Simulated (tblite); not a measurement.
**C₃H₆OSi: polarizability calculation**

System: C₃H₆OSi, SMILES OC#CC[SiH3].
Method: GFN2-xTB, R-SCC (tblite 0.8.0).

The geometry comes from this level: PBE0-D4/def2-TZVP.

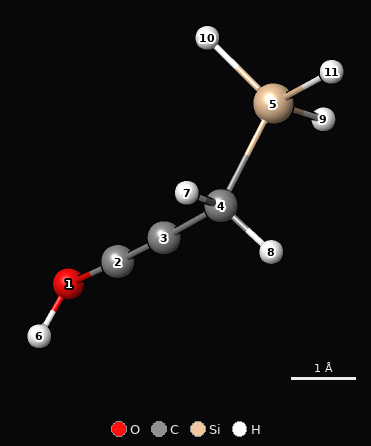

The structure (ball-and-stick view, seen at a tilt; atoms are numbered from 1 in the order of the input). Bond lengths as drawn: C–C 1.20 to 1.45 Å, C–H 1.10 Å, C–O 1.31 Å, C–Si 1.89 Å, H–O 0.96 Å and H–Si 1.48 to 1.49 Å.

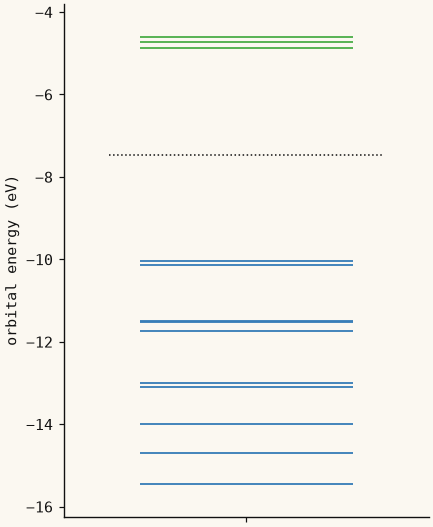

Orbital energies near the frontier; the dotted line parts filled from empty levels, and levels within 0.02 eV of each other stand side by side. Highest filled −10.04 eV, lowest empty −4.88 eV, 5.16 eV apart.

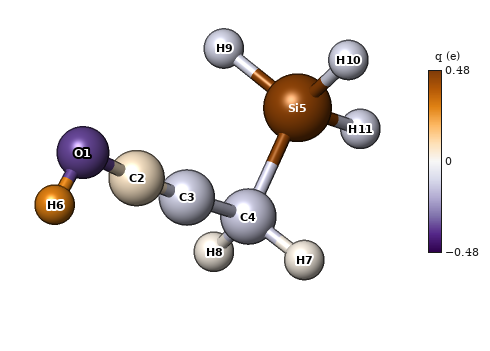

Mulliken charges, as the colour of each atom (ball-and-stick view, seen at a tilt; atoms are numbered from 1 in the order of the input). By element: O −0.34, C −0.12 to +0.07, Si +0.46 and H −0.11 to +0.30 e.

These pictures come from the run below.

## Input file (xtb_job.py)
```python
import json
import numpy as np
from tblite.interface import Calculator
from tblite.library import ffi
from tblite.interface import symbols_to_numbers

symbols = list(map(str, np.loadtxt("molecule.xyz", skiprows=2, usecols=0, dtype=str, ndmin=1)))
numbers = np.array(symbols_to_numbers(symbols))
positions = np.loadtxt("molecule.xyz", skiprows=2, usecols=(1, 2, 3), ndmin=2) / 0.5291772

def dipole(field):
    tb = Calculator("GFN2-xTB", numbers, positions, charge=0, uhf=0)
    tb.set("verbosity", 0)
    tb.set("accuracy", 0.01)
    tb.add("electric-field", ffi.new("double[3]", list(field)))
    return tb.singlepoint()

F = 0.001  # field step, atomic units
sp = dipole([0.0, 0.0, 0.0])
alpha = np.array([(dipole(F * v).get('dipole') - dipole(-F * v).get('dipole')) / (2 * F) for v in np.eye(3)])
print(f"E = {sp.get('energy'):.8f} Eh")
print("polarizability tensor (bohr^3)")
for row in alpha:
    print("".join(f"{v:12.4f}" for v in row))
w = np.linalg.eigvalsh((alpha + alpha.T) / 2)
print("principal values", np.round(w, 3), " isotropic %.3f" % w.mean())
out = {k: np.asarray(sp.get(k)).tolist() for k in ("energy", "gradient", "charges", "dipole", "orbital-energies", "orbital-occupations")}
out.update(symbols=symbols, positions=(positions * 0.529177210903).tolist(), alpha=alpha.tolist())
json.dump(out, open("results.json", "w"))
```

## File molecule.xyz
```
11

O      0.645200     1.787000     2.591100
C      0.152800     0.949600     1.717000
C     -0.254700     0.197900     0.874200
C     -0.698700    -0.687300    -0.183300
Si     0.405300    -0.497600    -1.705000
H      0.131200     1.753500     3.406000
H     -0.669900    -1.735100     0.135000
H     -1.731300    -0.470800    -0.477500
H      0.347200     0.901000    -2.200100
H      1.807400    -0.841600    -1.358200
H     -0.069100    -1.413800    -2.778600
```

Launch command:
```bash
python xtb_job.py
```

## The program's output
```
E = -15.19753200 Eh
polarizability tensor (bohr^3)
     41.1195      5.5300      2.7822
      5.5299     49.8872     18.7454
      2.7821     18.7462     69.9457
principal values [36.143 42.957 81.852]  isotropic 53.651
```

## Results in brief

- outcome: converged
- total energy: −15.197532 hartree
- basis functions: 31
- largest force: 0.956 eV/Å
- HOMO: −10.04 eV
- LUMO: −4.88 eV
- dipole moment: 1.98 D
- hardware: 1 thread of Intel Xeon @ 2.70GHz, 189 GiB of memory available, shared host
- peak memory: 0.067 GiB

Cost: the tblite run behind this (11 atoms in its input) took 0.35 s (wall time) on one thread of Intel Xeon at 2.7 GHz. The machine was shared, so the time is rough.
